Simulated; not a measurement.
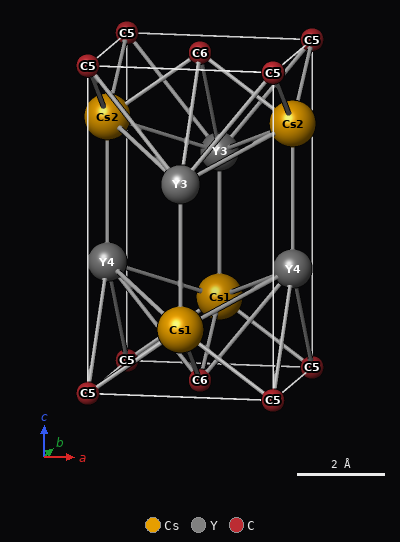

**Figure 1.** The input geometry (ball-and-stick view of the cell of the calculation, seen slightly off an axis; atoms are numbered from 1 in the order of the input). An atom can appear more than once, as a periodic image.

Run report: CsYC, geometry relaxation (part 1 of 4)

CsYC (6 atoms in the cell), computed with DFT r2SCAN, scalar-relativistic, plane waves, PAW.

The structure was made by swapping elements on the sites of another compound; it need not be a known phase. The run did not end well. It belongs to a series of runs on one base structure; here: matlockite type (P4/nmm, No. 129). Figures and captions count atoms from 1; the log counts them from 0 in places.

The input:
```yaml
crystal:
  lattice:
    - [4.3661335888, 0.0, 0.0]
    - [0.0, 4.3661335888, 0.0]
    - [0.0, 0.0, 7.6838507053]
  atoms:
    - { symbol: Cs, position: [0.5, 0.0, 0.2055] }
    - { symbol: Cs, position: [0.0, 0.5, 0.7945] }
    - { symbol: "Y", position: [0.5, 0.0, 0.6485] }
    - { symbol: "Y", position: [0.0, 0.5, 0.3515] }
    - { symbol: C, position: [0.0, 0.0, 0.0], spin: 0.39 }
    - { symbol: C, position: [0.5, 0.5, 0.0], spin: 0.39 }
basis:
  ecutwfc: 500
kpoints:
  mp_grid: { grid: [4, 4, 2] }
hamiltonian:
  xc: r2scan
scf:
  occupations: { method: gaussian, width: 0.1 }
  lower_state_search: "off"
output:
  forces: true
  stress: true
  eigenvalues: true
  populations: true
magnetization:
  spin_polarized: true
relax:
  adjacent_minimum: "off"
  f_tol: 0.04
  max_steps: 70
  cell: { stress_tol: 0.4 }
```

Run on 1 thread of Arm Neoverse V2, 24 GiB of memory available, shared host.

Launched with:
```bash
dft run input.yaml --threads 1 --pin off --max-ram 2560MiB --backend cpu --events-out ev --progress --plain --runs-dir out
```

Output:
```
Engine: dft, aarch64-unknown-linux-gnu
Pseudopotentials: kind: paw
Pseudopotential: Cs, paw, valence charge 9, recommended cutoff 500 eV (meta_gga), Cs.paw
Pseudopotential: Y, paw, valence charge 11, recommended cutoff 500 eV (meta_gga), Y.paw
Pseudopotential: C, paw, valence charge 4, recommended cutoff 500 eV (meta_gga), C.paw
Functional definition: r2SCAN
  parameter k0 = 0.174
  parameter k1 = 0.065
  parameter a1 = 4.9479
  exchange = r2scan_x(k0 = k0, k1 = k1, a1 = a1)
  correlation = r2scan_c
Crystal: 6 atoms, lattice volume = 146.478 Å³
Basis set: ecut = 500 eV, 3669 PW (Γ), exchange–correlation on 128×128×240 points (64 copies of the dense FFT grid, shifted against one another)
Bands: 31, of which v1, the nominal top of the filled ones, is band 24 counted from 1 (23 counted from 0)
Symmetry: 16 space group operations
Space group: P4/nmm (ITA 129), of the structure as read, at distance tolerance 5.3e-5 Å
Magnetic group: BNS 129.411 (UNI 1071), of the structure as read, at distance tolerance 5.3e-5 Å
k-points: 12 of 32
Non-local potential: Cs, projectors of the file, l = 0: 3, l = 1: 2, l = 2: 2, l = 3: 2
Non-local potential: Y, projectors of the file, l = 0: 3, l = 1: 2, l = 2: 2, l = 3: 1
Non-local potential: C, projectors of the file, l = 0: 2, l = 1: 2, l = 2: 1
PAW form: soft (Blöchl's): semilocal exchange-correlation on the pseudo side does not see the compensation charge
PAW frozen core: Cs, regenerated for the run's functional (the file was generated under x = pbe(κ = 0.804, μ = 0.2195149727645171), c = pbe(β = 0.06672455060314922))
PAW frozen core: Y, regenerated for the run's functional (the file was generated under x = pbe(κ = 0.804, μ = 0.2195149727645171), c = pbe(β = 0.06672455060314922))
PAW frozen core: C, regenerated for the run's functional (the file was generated under x = pbe(κ = 0.804, μ = 0.2195149727645171), c = pbe(β = 0.06672455060314922))
PAW one-centre angular grid: Cs, 302 points (default); XC on 160 Gauss nodes
PAW one-centre angular grid: Y, 590 points (default); XC on 160 Gauss nodes
PAW one-centre angular grid: C, 302 points (default); XC on 239 of its mesh's 2573 points in the sphere
Initial density: superposition of atomic densities (chi_scale 0.1, normalization cell, long waves kept (reshape's long-wave potential 0.16 eV rms))
Starting moments: Σ|m| = 0.78 μB on 2 of 6 sites
Initial wavefunctions: pseudopotential atomic-orbital guess
Functional: x = r2scan, c = r2scan; τ floored in thin density (d = 2e-4 eV/Å³)
SCF iter   1: F=-19580.091543 eV  HF=-19581.692928 eV  |F-HF|=1.60e0  |Δ(HF+E_count)|=         —  Δρ=1.56e-2 (↑1.56e-2 ↓1.35e-2)  dr2=2.76e0  dr2_τ=6.86e-3  dr2_m=1.16e-2  M=0.397 μB ∫|m|=0.591 μB  β_m=0.30  ethr=3.10e-3  ⟨swp⟩=5.7  Hψ=3162  notcnv=0
preconditioner: auto → Resta (q_TF=auto, 2.265 Å⁻¹)  ε∞=6.0  [insulator: Δε(μ)=0.108 eV  Ē_g=7.228 eV  σ=0.100 eV  W_gap=0.56  n_scr=36 (ndim 8)  ℏωp=16.2 eV  f_vac=0.000  D(μ)=3.07/eV (n_scr^D=16)  ε∞_Penn≈6.0]
spin=Collinear: Resta preconditioning applied to the charge; magnetization (m = ρ↑ − ρ↓) channel mixes plain (no charge-response kernel on spin).
SCF iter   2: F=-19581.265127 eV  HF=-19581.690693 eV  |F-HF|=4.26e-1  |Δ(HF+E_count)|=   2.23e-3  Δρ=1.05e-2 (↑1.05e-2 ↓1.05e-2)  dr2=1.02e0  dr2_τ=3.66e-3  dr2_m=4.19e-3  M=0.458 μB ∫|m|=0.586 μB  β_m=0.30  ethr=3.10e-3  ⟨swp⟩=2.0  Hψ=1156  notcnv=0  defer=30  κ⁻¹=1.0e0(r=1)
preconditioner: auto → Kerker (q_TF=auto, 2.265 Å⁻¹)  [metal: Δε(μ)=0.027 eV  Ē_g=7.258 eV  σ=0.100 eV  W_gap=0.15  n_scr=36 (ndim 8)  ℏωp=16.2 eV  f_vac=0.000  D(μ)=3.56/eV (n_scr^D=20)]
spin=Collinear: Kerker preconditioning applied to the charge; magnetization (m = ρ↑ − ρ↓) channel mixes plain (no charge-response kernel on spin).
SCF iter   3: F=-19581.417089 eV  HF=-19581.608650 eV  |F-HF|=1.92e-1  |Δ(HF+E_count)|=   8.20e-2  Δρ=7.38e-3 (↑7.32e-3 ↓7.38e-3)  dr2=5.09e-1  dr2_τ=1.19e-3  dr2_m=2.73e-3  M=0.448 μB ∫|m|=0.563 μB  β_m=0.30  ethr=2.12e-3  ⟨swp⟩=2.0  Hψ=913  notcnv=0  defer=30  κ⁻¹=7.6e-2(r=2)
SCF iter   4: F=-19581.555349 eV  HF=-19581.549401 eV  |F-HF|=5.95e-3  |Δ(HF+E_count)|=   5.92e-2  Δρ=2.49e-3 (↑2.49e-3 ↓2.10e-3)  dr2=2.13e-2  dr2_τ=2.08e-3  dr2_m=8.47e-4  M=0.504 μB ∫|m|=0.570 μB  β_m=0.30  ethr=1.06e-3  ⟨swp⟩=3.0  Hψ=1557  notcnv=0  defer=30  κ⁻¹=3.0e-4(r=3)
SCF iter   5: F=-19581.558104 eV  HF=-19581.558201 eV  |F-HF|=9.76e-5  |Δ(HF+E_count)|=   8.80e-3  Δρ=1.08e-3 (↑9.09e-4 ↓1.08e-3)  dr2=5.62e-3  dr2_τ=8.42e-5  dr2_m=7.13e-4  M=0.483 μB ∫|m|=0.550 μB  β_m=0.30  ethr=4.45e-5  ⟨swp⟩=2.0  Hψ=1324  notcnv=0  defer=30  κ⁻¹=1.1e-4(r=4)
SCF iter   6: F=-19581.559762 eV  HF=-19581.559010 eV  |F-HF|=7.52e-4  |Δ(HF+E_count)|=   8.09e-4  Δρ=7.10e-4 (↑6.81e-4 ↓7.10e-4)  dr2=3.83e-4  dr2_τ=1.65e-5  dr2_m=5.44e-4  M=0.477 μB ∫|m|=0.537 μB  β_m=0.30  ethr=1.17e-5  ⟨swp⟩=2.0  Hψ=1296  notcnv=0  defer=30  κ⁻¹=5.0e-5(r=5)
SCF iter   7: F=-19581.560154 eV  HF=-19581.559557 eV  |F-HF|=5.97e-4  |Δ(HF+E_count)|=   5.47e-4  Δρ=6.31e-4 (↑6.31e-4 ↓5.95e-4)  dr2=1.00e-4  dr2_τ=8.56e-6  dr2_m=4.91e-4  M=0.465 μB ∫|m|=0.522 μB  β_m=0.30  ethr=7.99e-7  ⟨swp⟩=2.0  Hψ=1381  notcnv=0  defer=30  κ⁻¹=4.2e-6(r=6)
SCF iter   8: F=-19581.560459 eV  HF=-19581.559933 eV  |F-HF|=5.26e-4  |Δ(HF+E_count)|=   3.76e-4  Δρ=5.72e-4 (↑5.66e-4 ↓5.72e-4)  dr2=2.74e-5  dr2_τ=5.88e-6  dr2_m=4.26e-4  M=0.455 μB ∫|m|=0.510 μB  β_m=0.30  ethr=2.09e-7  ⟨swp⟩=2.2  Hψ=1181  notcnv=0  defer=30  κ⁻¹=1.1e-6(r=7)
SCF iter   9: F=-19581.560672 eV  HF=-19581.560235 eV  |F-HF|=4.37e-4  |Δ(HF+E_count)|=   3.02e-4  Δρ=5.54e-4 (↑4.95e-4 ↓5.54e-4)  dr2=1.87e-5  dr2_τ=4.83e-6  dr2_m=3.68e-4  M=0.446 μB ∫|m|=0.499 μB  β_m=0.30  ethr=5.70e-8  ⟨swp⟩=2.0  Hψ=1324  notcnv=0  defer=29  κ⁻¹=1.3e-7(r=8)
SCF iter  10: F=-19581.560862 eV  HF=-19581.560488 eV  |F-HF|=3.74e-4  |Δ(HF+E_count)|=   2.54e-4  Δρ=5.13e-4 (↑5.13e-4 ↓4.79e-4)  dr2=2.08e-5  dr2_τ=4.80e-6  dr2_m=3.29e-4  M=0.437 μB ∫|m|=0.488 μB  β_m=0.30  ethr=3.90e-8  ⟨swp⟩=2.0  Hψ=1052  notcnv=0  defer=29  κ⁻¹=2.5e-7(r=8)
SCF iter  11: F=-19581.561034 eV  HF=-19581.560709 eV  |F-HF|=3.25e-4  |Δ(HF+E_count)|=   2.21e-4  Δρ=4.74e-4 (↑4.74e-4 ↓4.66e-4)  dr2=2.71e-5  dr2_τ=3.94e-6  dr2_m=2.91e-4  M=0.429 μB ∫|m|=0.478 μB  β_m=0.30  ethr=3.90e-8  ⟨swp⟩=2.0  Hψ=1053  notcnv=0  defer=29  κ⁻¹=1.6e-7(r=8)
SCF iter  12: F=-19581.561181 eV  HF=-19581.560899 eV  |F-HF|=2.82e-4  |Δ(HF+E_count)|=   1.90e-4  Δρ=4.46e-4 (↑4.46e-4 ↓4.31e-4)  dr2=1.81e-5  dr2_τ=3.40e-6  dr2_m=2.55e-4  M=0.422 μB ∫|m|=0.469 μB  β_m=0.30  ethr=3.90e-8  ⟨swp⟩=2.0  Hψ=1061  notcnv=0  defer=29  κ⁻¹=2.9e-7(r=8)
SCF iter  13: F=-19581.561310 eV  HF=-19581.561066 eV  |F-HF|=2.45e-4  |Δ(HF+E_count)|=   1.67e-4  Δρ=4.22e-4 (↑4.22e-4 ↓4.07e-4)  dr2=2.12e-5  dr2_τ=3.08e-6  dr2_m=2.26e-4  M=0.414 μB ∫|m|=0.460 μB  β_m=0.30  ethr=3.78e-8  ⟨swp⟩=2.0  Hψ=1053  notcnv=0  defer=29  κ⁻¹=8.4e-7(r=8)
SCF iter  14: F=-19581.561424 eV  HF=-19581.561211 eV  |F-HF|=2.13e-4  |Δ(HF+E_count)|=   1.45e-4  Δρ=3.99e-4 (↑3.99e-4 ↓3.82e-4)  dr2=2.14e-5  dr2_τ=2.74e-6  dr2_m=2.00e-4  M=0.408 μB ∫|m|=0.452 μB  β_m=0.30  ethr=3.78e-8  ⟨swp⟩=2.0  Hψ=1051  notcnv=0  defer=29  κ⁻¹=2.2e-5(r=8)
SCF iter  15: F=-19581.561523 eV  HF=-19581.561340 eV  |F-HF|=1.83e-4  |Δ(HF+E_count)|=   1.29e-4  Δρ=3.80e-4 (↑3.80e-4 ↓3.61e-4)  dr2=2.75e-5  dr2_τ=2.48e-6  dr2_m=1.78e-4  M=0.401 μB ∫|m|=0.444 μB  β_m=1.20  ethr=3.78e-8  ⟨swp⟩=2.0  Hψ=1054  notcnv=0  defer=29
Mixer restart at iter 15: flushing history
spin-set hold released at iteration 15 (site moments contracting): the magnetisation degrees of freedom join the quasi-Newton model from the next iteration; the mixer history was flushed
SCF iter  16: F=-19581.561828 eV  HF=-19581.561720 eV  |F-HF|=1.08e-4  |Δ(HF+E_count)|=   3.80e-4  Δρ=2.95e-4 (↑2.95e-4 ↓2.75e-4)  dr2=5.26e-5  dr2_τ=1.55e-5  dr2_m=9.69e-5  M=0.378 μB ∫|m|=0.416 μB  β_m=1.20  ethr=3.78e-8  ⟨swp⟩=3.2  Hψ=1372  notcnv=0  defer=29  κ⁻¹=1.0e0(r=1)
SCF iter  17: F=-19581.562072 eV  HF=-19581.561981 eV  |F-HF|=9.13e-5  |Δ(HF+E_count)|=   2.60e-4  Δρ=2.19e-4 (↑2.19e-4 ↓2.05e-4)  dr2=6.37e-5  dr2_τ=7.30e-6  dr2_m=4.48e-5  M=0.354 μB ∫|m|=0.387 μB  β_m=1.20  ethr=3.78e-8  ⟨swp⟩=3.5  Hψ=1484  notcnv=0  defer=28  κ⁻¹=2.3e-1(r=2)
SCF iter  18: F=-19581.562318 eV  HF=-19581.562251 eV  |F-HF|=6.69e-5  |Δ(HF+E_count)|=   2.70e-4  Δρ=1.23e-4 (↑1.23e-4 ↓1.11e-4)  dr2=4.37e-5  dr2_τ=1.38e-6  dr2_m=8.40e-6  M=0.314 μB ∫|m|=0.340 μB  β_m=1.20  ethr=3.78e-8  ⟨swp⟩=3.4  Hψ=1520  notcnv=0  defer=28  κ⁻¹=4.2e-2(r=3)
SCF iter  19: F=-19581.562429 eV  HF=-19581.562426 eV  |F-HF|=3.37e-6  |Δ(HF+E_count)|=   1.74e-4  Δρ=2.84e-5 (↑2.09e-5 ↓2.84e-5)  dr2=4.19e-6  dr2_τ=6.55e-8  dr2_m=3.01e-7  M=0.269 μB ∫|m|=0.287 μB  β_m=1.20  ethr=3.78e-8  ⟨swp⟩=3.5  Hψ=1525  notcnv=0  defer=28  κ⁻¹=3.8e-3(r=4)
SCF iter  20: F=-19581.562433 eV  HF=-19581.562433 eV  |F-HF|=2.88e-7  |Δ(HF+E_count)|=   7.01e-6  Δρ=2.59e-5 (↑1.84e-5 ↓2.59e-5)  dr2=2.06e-6  dr2_τ=1.92e-8  dr2_m=1.01e-7  M=0.260 μB ∫|m|=0.278 μB  β_m=1.20  ethr=8.73e-9  ⟨swp⟩=2.2  Hψ=1071  notcnv=0  defer=28  κ⁻¹=1.7e-3(r=5)
SCF iter  21: F=-19581.562434 eV  HF=-19581.562433 eV  |F-HF|=2.73e-7  |Δ(HF+E_count)|=   8.03e-7  Δρ=1.61e-5 (↑1.31e-5 ↓1.61e-5)  dr2=8.78e-7  dr2_τ=3.61e-9  dr2_m=1.03e-8  M=0.255 μB ∫|m|=0.272 μB  β_m=1.20  ethr=4.29e-9  ⟨swp⟩=2.3  Hψ=1068  notcnv=0  defer=28  κ⁻¹=1.3e-3(r=6)
SCF iter  22: F=-19581.562434 eV  HF=-19581.562434 eV  |F-HF|=1.31e-7  |Δ(HF+E_count)|=   6.23e-7  Δρ=7.10e-6 (↑4.39e-6 ↓7.10e-6)  dr2=1.33e-7  dr2_τ=1.87e-9  dr2_m=1.78e-8  M=0.255 μB ∫|m|=0.272 μB  β_m=1.20  ethr=1.83e-9  ⟨swp⟩=2.0  Hψ=1049  notcnv=0  defer=28  κ⁻¹=3.6e-4(r=7)
iter 23 did not close the SCF: its close was put off for a magnetic moment that had not settled (scf_convergence_deferred on its scf_iter line)
SCF iter  23: F=-19581.562434 eV  HF=-19581.562434 eV  |F-HF|=5.14e-9  |Δ(HF+E_count)|=   3.21e-8  Δρ=4.42e-6 (↑2.72e-6 ↓4.42e-6)  dr2=2.88e-8  dr2_τ=6.16e-10  dr2_m=7.59e-9  M=0.255 μB ∫|m|=0.272 μB  β_m=1.20  ethr=2.08e-10  ⟨swp⟩=9.9  Hψ=3065  notcnv=0  κ⁻¹=1.2e-4(r=8)
iter 24 did not close the SCF: its close was put off for a magnetic moment that had not settled (scf_convergence_deferred on its scf_iter line)
SCF iter  24: F=-19581.562434 eV  HF=-19581.562434 eV  |F-HF|=5.62e-8  |Δ(HF+E_count)|=   6.71e-9  Δρ=1.49e-6 (↑1.49e-6 ↓1.47e-6)  dr2=7.19e-9  dr2_τ=1.01e-10  dr2_m=1.14e-9  M=0.256 μB ∫|m|=0.273 μB  β_m=1.20  ethr=5.99e-11  ⟨swp⟩=1.8  Hψ=2545  notcnv=0  κ⁻¹=4.1e-5(r=8)
iter 25 did not close the SCF: its close was put off for a magnetic moment that had not settled (scf_convergence_deferred on its scf_iter line)
SCF iter  25: F=-19581.562434 eV  HF=-19581.562434 eV  |F-HF|=1.21e-8  |Δ(HF+E_count)|=   5.84e-8  Δρ=5.63e-7 (↑5.25e-7 ↓5.63e-7)  dr2=1.24e-9  dr2_τ=1.57e-11  dr2_m=7.32e-11  M=0.256 μB ∫|m|=0.273 μB  β_m=1.20  ethr=1.50e-11  ⟨swp⟩=2.0  Hψ=2403  notcnv=0  κ⁻¹=1.6e-5(r=8)
iter 26 did not close the SCF: its close was put off for a magnetic moment that had not settled (scf_convergence_deferred on its scf_iter line)
SCF iter  26: F=-19581.562434 eV  HF=-19581.562434 eV  |F-HF|=2.47e-9  |Δ(HF+E_count)|=   1.09e-8  Δρ=3.72e-7 (↑3.72e-7 ↓3.56e-7)  dr2=4.02e-10  dr2_τ=4.48e-12  dr2_m=6.58e-11  M=0.256 μB ∫|m|=0.274 μB  β_m=1.20  ethr=2.59e-12  ⟨swp⟩=1.0  Hψ=1986  notcnv=0  κ⁻¹=3.6e-6(r=8)
SCF iter  27: F=-19581.562434 eV  HF=-19581.562434 eV  |F-HF|=1.09e-10  |Δ(HF+E_count)|=   3.03e-9  Δρ=2.04e-7 (↑2.04e-7 ↓1.71e-7)  dr2=1.04e-10  dr2_τ=1.72e-12  dr2_m=1.65e-11  M=0.256 μB ∫|m|=0.274 μB  ethr=1.00e-12  ⟨swp⟩=1.0  Hψ=1998  notcnv=0
SCF 1 converged in 27 iterations: F = -19581.562434 eV  dr2 = 1.04e-10
  greatest PAW one-centre occupation: 0.996 electrons in one spin orbital (limit 2), on the Y atom at site 3 (counted from 0), in its partial waves of l = 0
relax step   1: F+E_penalty+E_count = -19581.56243399 eV  Δ(F+E_penalty+E_count) = +0.000e0 eV  max|allowed force component| = 1.458e0 eV/Å  Δτ_max = 0.0000 Å  P = +1.903 GPa  Ω = 146.478 Å³  (27 SCF iters, dr2 threshold 1.00e-7 eV, accepted)
Crystal: 6 atoms, lattice volume = 150.128 Å³
Basis set: ecut = 500 eV, 3775 PW (Γ), exchange–correlation on 128×128×240 points (64 copies of the dense FFT grid, shifted against one another)
Initial density: handed on by an earlier stage of this run
Starting moments: Σ|m| = 0.78 μB on 2 of 6 sites; this step starts from the density that it was given
Initial wavefunctions: those handed on with the density
iter 1 solved again at ethr=5.48e-4 eV; its pass at ethr=3.10e-3 eV (dr2=2.63e-1 eV) is discarded
```

Time and hardware: the r2SCAN cell relaxation behind this (6 atoms in its input) was stopped at its time limit after 10 min of wall time on one thread of Arm Neoverse V2. The machine was shared, and the program was a development build.
